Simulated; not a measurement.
Geometry relaxation, with input and output: WH8O (part 1 of 2)

- system: WH8O
- method: RKS revPBE-D4/def2-mTZVP

The input holds or restrains some coordinates. It belongs to a series of runs on one base structure; here: pulled along the bonds that form and break, towards end B. Figures and captions count atoms from 1; the log counts them from 0 in places.

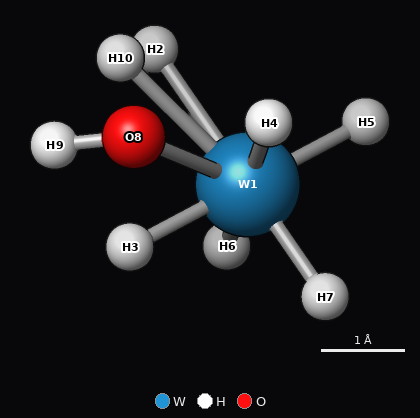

The input geometry (ball-and-stick view, seen at a tilt; atoms are numbered from 1 in the order of the input). Sticks mark near contacts.

Input
```yaml
crystal:
  periodic: [false, false, false]
  atoms:
    - { symbol: W, position_ang: [0.0, 0.0, 0.0] }
    - { symbol: H, position_ang: [0.0, 0.0, 2.07] }
    - { symbol: H, position_ang: [1.72, 0.0, 0.0] }
    - { symbol: H, position_ang: [0.0, 1.72, 0.0] }
    - { symbol: H, position_ang: [-1.72, 0.0, 0.0] }
    - { symbol: H, position_ang: [0.0, -1.72, 0.0] }
    - { symbol: H, position_ang: [0.0, 0.0, -1.72] }
    - { symbol: O, position_ang: [1.4721, 1.5335, 0.7063] }
    - { symbol: H, position_ang: [2.2027, 1.0805, 1.2365] }
    - { symbol: H, position_ang: [0.7317, 0.7622, 1.9256] }
basis:
  gaussian: { orbitals: def2-mTZVP }
hamiltonian:
  xc: revpbe
  dispersion: d4
relax:
  f_tol: 0.15
  max_steps: 25
  restrain:
    - { distance: [0, 7], at: 1.94, k: 30.0 }
    - { distance: [9, 1], at: 0.66, k: 30.0 }
    - { distance: [0, 1], at: 2.92, k: 30.0 }
    - { distance: [9, 7], at: 2.21, k: 30.0 }
output:
  orbitals: {}
```

Hardware: 1 thread of Arm Neoverse V2, 24 GiB of memory available, shared host.

Launch command:
```bash
dft run input.yaml --threads 1 --pin off --max-ram 2048MiB --backend cpu --events-out ev --progress --plain --runs-dir out
```

Log
```
The last accepted step is kept in [file] (removed where the run ends without a failure and the disk answers)
Engine: dft, aarch64-unknown-linux-gnu
Functional definition: revPBE
  parameter kappa = 1.245
  parameter beta = 0.06672455060314922
  exchange = pbe_x(kappa = kappa, mu = beta*pi^2/3)
  correlation = pbe_c(beta = beta)
846 factors; their error is unknown
mean field evaluation 1: about -3987.5037 eV, gradient 6.2e1 eV
mean field evaluation 2: about -3754.3050 eV, gradient 2.8e2 eV
mean field evaluation 4: about -3989.1944 eV, gradient 4.7e1 eV
mean field evaluation 8: about -3988.3851 eV, gradient 3.6e1 eV
mean field evaluation 16: about -3995.1389 eV, gradient 2.0e0 eV
mean field evaluation 32: about -3995.1355 eV, gradient 4.8e-5 eV
mean field evaluation 64: about -3985.9402 eV, gradient 1.4e1 eV
mean field -3995.13549166 eV, -146.8185213184 hartree, gradient 1.9e-6 eV, S^2 0.000000; 8 other end points of the search recorded, 0 dependent functions left out
the calculation of the forces begins
reference -3995.13555311 eV, -146.8185235765 hartree; 15, 15 occupied and 69, 69 virtual orbitals, 846 factors
relax step   1: F+E_penalty+E_count = -3995.74519179 eV  Δ(F+E_penalty+E_count) = +0.000e0 eV  max|allowed force component| = 5.346e0 eV/Å  E_restraint = 19.85681853 eV  max|allowed force component, restraints' pulls added| = 2.455e1 eV/Å  Δτ_max = 0.0000 Å  (310 SCF iters, accepted)
  distance W 0 - O 7 = 2.2400 Å
  distance H 9 - H 1 = 1.0664 Å
  distance W 0 - H 1 = 2.0700 Å
  distance H 9 - O 7 = 1.6217 Å
these checks for a lower state are left out or cut short: starts, cluster_reference, orbital_swaps, neighbouring_geometries, increment
846 factors; their error is unknown
mean field evaluation 96: about -3996.7340 eV, gradient 8.3e-1 eV
mean field -3996.71398210 eV, -146.8765297720 hartree, gradient 1.5e-5 eV, S^2 0.000000; 0 other end points of the search recorded, 0 dependent functions left out
[... from here on the field's lines of each further geometry are left out, up to the last ...]
relax step   2: F+E_penalty+E_count = -3997.27475672 eV  Δ(F+E_penalty+E_count) = -1.530e0 eV  max|allowed force component| = 3.147e0 eV/Å  E_restraint = 7.77116140 eV  max|allowed force component, restraints' pulls added| = 1.632e1 eV/Å  Δτ_max = 0.1948 Å  (58 SCF iters, accepted)
relax step   3: F+E_penalty+E_count = -3998.38105765 eV  Δ(F+E_penalty+E_count) = -1.106e0 eV  max|allowed force component| = 4.715e0 eV/Å  E_restraint = 2.04024601 eV  max|allowed force component, restraints' pulls added| = 7.506e0 eV/Å  Δτ_max = 0.1947 Å  (45 SCF iters, accepted)
relax step   4: F+E_penalty+E_count = -4000.23310605 eV  Δ(F+E_penalty+E_count) = -1.852e0 eV  max|allowed force component| = 3.048e0 eV/Å  E_restraint = 0.14164281 eV  max|allowed force component, restraints' pulls added| = 3.048e0 eV/Å  Δτ_max = 0.1949 Å  (43 SCF iters, accepted)
relax step   5: F+E_penalty+E_count = -4001.46459069 eV  Δ(F+E_penalty+E_count) = -1.231e0 eV  max|allowed force component| = 1.364e0 eV/Å  E_restraint = 0.06286029 eV  max|allowed force component, restraints' pulls added| = 1.074e0 eV/Å  Δτ_max = 0.1949 Å  (37 SCF iters, accepted)
relax step   6: F+E_penalty+E_count = -4002.13312935 eV  Δ(F+E_penalty+E_count) = -6.685e-1 eV  max|allowed force component| = 1.267e0 eV/Å  E_restraint = 0.04527616 eV  max|allowed force component, restraints' pulls added| = 6.497e-1 eV/Å  Δτ_max = 0.1948 Å  (36 SCF iters, accepted)
relax step   7: F+E_penalty+E_count = -4002.37414302 eV  Δ(F+E_penalty+E_count) = -2.410e-1 eV  max|allowed force component| = 1.436e0 eV/Å  E_restraint = 0.05049342 eV  max|allowed force component, restraints' pulls added| = 8.182e-1 eV/Å  Δτ_max = 0.1949 Å  (37 SCF iters, accepted)
relax step   8: F+E_penalty+E_count = -4002.48278087 eV  Δ(F+E_penalty+E_count) = -1.086e-1 eV  max|allowed force component| = 1.438e0 eV/Å  E_restraint = 0.08070381 eV  max|allowed force component, restraints' pulls added| = 9.630e-1 eV/Å  Δτ_max = 0.1946 Å  (37 SCF iters, accepted)
relax step   9: F+E_penalty+E_count = -4002.51574542 eV  Δ(F+E_penalty+E_count) = -3.296e-2 eV  max|allowed force component| = 1.007e0 eV/Å  E_restraint = 0.05039346 eV  max|allowed force component, restraints' pulls added| = 2.670e-1 eV/Å  Δτ_max = 0.1993 Å  (38 SCF iters, accepted)
relax step  10: F+E_penalty+E_count = -4002.55086303 eV  Δ(F+E_penalty+E_count) = -3.512e-2 eV  max|allowed force component| = 9.759e-1 eV/Å  E_restraint = 0.04711958 eV  max|allowed force component, restraints' pulls added| = 4.664e-1 eV/Å  Δτ_max = 0.1999 Å  (38 SCF iters, accepted)
relax step  11: F+E_penalty+E_count = -4002.62108449 eV  Δ(F+E_penalty+E_count) = -7.022e-2 eV  max|allowed force component| = 7.336e-1 eV/Å  E_restraint = 0.06353581 eV  max|allowed force component, restraints' pulls added| = 5.282e-1 eV/Å  Δτ_max = 0.1452 Å  (37 SCF iters, accepted)
relax step  12: F+E_penalty+E_count = -4002.77355771 eV  Δ(F+E_penalty+E_count) = -1.525e-1 eV  max|allowed force component| = 8.845e-1 eV/Å  E_restraint = 0.08260416 eV  max|allowed force component, restraints' pulls added| = 9.651e-1 eV/Å  Δτ_max = 0.1995 Å  (37 SCF iters, accepted)
relax step  13: F+E_penalty+E_count = -4002.97365202 eV  Δ(F+E_penalty+E_count) = -2.001e-1 eV  max|allowed force component| = 1.097e0 eV/Å  E_restraint = 0.09604549 eV  max|allowed force component, restraints' pulls added| = 1.231e0 eV/Å  Δτ_max = 0.1977 Å  (37 SCF iters, accepted)
relax step  14: F+E_penalty+E_count = -4003.19560636 eV  Δ(F+E_penalty+E_count) = -2.220e-1 eV  max|allowed force component| = 1.062e0 eV/Å  E_restraint = 0.07207845 eV  max|allowed force component, restraints' pulls added| = 1.389e0 eV/Å  Δτ_max = 0.1951 Å  (37 SCF iters, accepted)
relax step  15: F+E_penalty+E_count = -4003.35234830 eV  Δ(F+E_penalty+E_count) = -1.567e-1 eV  max|allowed force component| = 8.720e-1 eV/Å  E_restraint = 0.05419766 eV  max|allowed force component, restraints' pulls added| = 3.841e-1 eV/Å  Δτ_max = 0.1988 Å  (33 SCF iters, accepted)
relax step  16: F+E_penalty+E_count = -4003.38350147 eV  Δ(F+E_penalty+E_count) = -3.115e-2 eV  max|allowed force component| = 9.021e-1 eV/Å  E_restraint = 0.05305371 eV  max|allowed force component, restraints' pulls added| = 1.877e-1 eV/Å  Δτ_max = 0.1947 Å  (35 SCF iters, accepted)
relax step  17: F+E_penalty+E_count = -4003.40492663 eV  Δ(F+E_penalty+E_count) = -2.143e-2 eV  max|allowed force component| = 7.346e-1 eV/Å  E_restraint = 0.07075984 eV  max|allowed force component, restraints' pulls added| = 6.491e-1 eV/Å  Δτ_max = 0.1020 Å  (32 SCF iters, accepted)
relax step  18: F+E_penalty+E_count = -4003.38919449 eV  Δ(F+E_penalty+E_count) = +1.573e-2 eV  max|allowed force component| = 1.116e0 eV/Å  E_restraint = 0.05730916 eV  max|allowed force component, restraints' pulls added| = 7.477e-1 eV/Å  Δτ_max = 0.0810 Å  (30 SCF iters, rejected (line search))
the calculation of the forces begins
reference -4002.86447966 eV, -147.1025563884 hartree; 15, 15 occupied and 69, 69 virtual orbitals, 846 factors
relax step  19: F+E_penalty+E_count = -4003.39660522 eV  Δ(F+E_penalty+E_count) = +8.321e-3 eV  max|allowed force component| = 1.031e0 eV/Å  E_restraint = 0.05088113 eV  max|allowed force component, restraints' pulls added| = 8.072e-2 eV/Å  Δτ_max = 0.0387 Å  (29 SCF iters, accepted)
  distance W 0 - O 7 = 1.9196 Å
  distance H 9 - H 1 = 0.7131 Å
  distance W 0 - H 1 = 2.9218 Å
  distance H 9 - O 7 = 2.2224 Å
846 factors; their error is unknown
mean field evaluation 256: about -4002.8644 eV, gradient 7.1e-5 eV
```

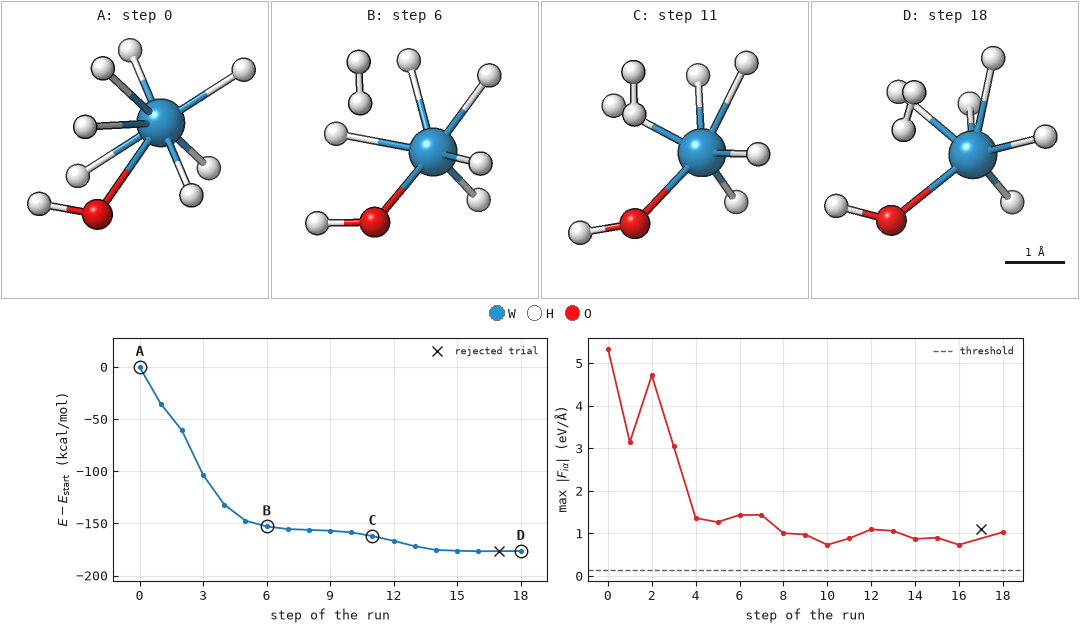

Frames of the restrained relaxation (ball-and-stick view, seen at a tilt) above the curves, on which the letters mark them (the first geometry is step 0 here and step 1 in the log).

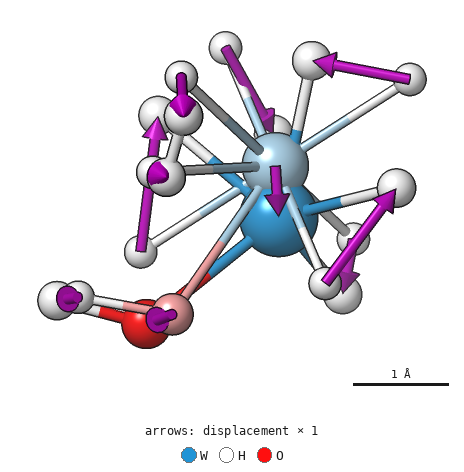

Start (faint) and end (solid) with the displacements as pink arrows, at true length (ball-and-stick view, seen at a tilt). The two geometries are laid on each other by the best rigid fit. After 18 geometry steps the energy has fallen by 176.4 kcal/mol. Largest force component: 5.3 eV/Å at the start, 1 eV/Å at the end. The line search rejected the trial step at point 17 (counted from 0) and went back. The atom that moves furthest after the best rigid fit is H3 (1.45 Å). By element the largest moves are H 1.45 Å, O 0.59 Å, W 0.55 Å. Among the contacts that change: W1–H2 2.070 → 2.922 Å, W1–H10 2.196 → 2.604 Å, H2–H10 1.066 → 0.713 Å, W1–O8 2.240 → 1.920 Å. New bonds form: H2–H10 (1.07 → 0.71 Å). Bonds break: W1–H2 (2.07 → 2.92 Å). Among the angles that change: H3–W1–H5 180.0° → 63.4°, H4–W1–O8 46.8° → 112.6°, H4–W1–H6 180.0° → 120.3°. (Atoms are counted from 1 in the order of the input.)

```
mean field -4002.86442129 eV, -147.1025542433 hartree, gradient 1.7e-5 eV, S^2 0.000000; 1 other end points of the search recorded, 0 dependent functions left out
the calculation of the forces begins
reference -4002.86447966 eV, -147.1025563884 hartree; 15, 15 occupied and 69, 69 virtual orbitals, 846 factors
Total energy: -4003.39666359 eV, -147.1221137872 hartree
Atom 0 at     0.208186     0.408399    -0.263754 Å, force     0.517781     0.248508     0.093090 eV/Å
Atom 1 at     0.139226     0.771544     2.634554 Å, force    -1.030615    -0.599138     0.921137 eV/Å
Atom 2 at     0.865871    -0.895486     0.561254 Å, force    -0.010397    -0.006594     0.003690 eV/Å
Atom 3 at    -1.222433     1.186315     0.297883 Å, force    -0.012775    -0.013757     0.005913 eV/Å
Atom 4 at    -0.889274    -0.620351     0.536509 Å, force     0.010073    -0.000538     0.009784 eV/Å
Atom 5 at     0.120696    -1.118469    -1.004233 Å, force     0.001364     0.013438     0.011173 eV/Å
Atom 6 at     0.236168     0.432915    -1.982250 Å, force    -0.000363     0.013908     0.004763 eV/Å
Atom 7 at     1.807842     1.279537     0.342268 Å, force    -0.307462    -0.210206    -0.506696 eV/Å
Atom 8 at     2.504993     0.861157     0.877604 Å, force     0.001562    -0.030472     0.003330 eV/Å
Atom 9 at     0.635227     1.070639     2.218565 Å, force     0.830833     0.584852    -0.546184 eV/Å
Dipole moment:     0.296247     0.166933     0.176468 e Å
```

Time and hardware: the revPBE-D4/def2-mTZVP relaxation behind this (10 atoms in its input) needed 72 s on one thread of Arm Neoverse V2. The machine was shared, so the time is rough. The program was a development build.
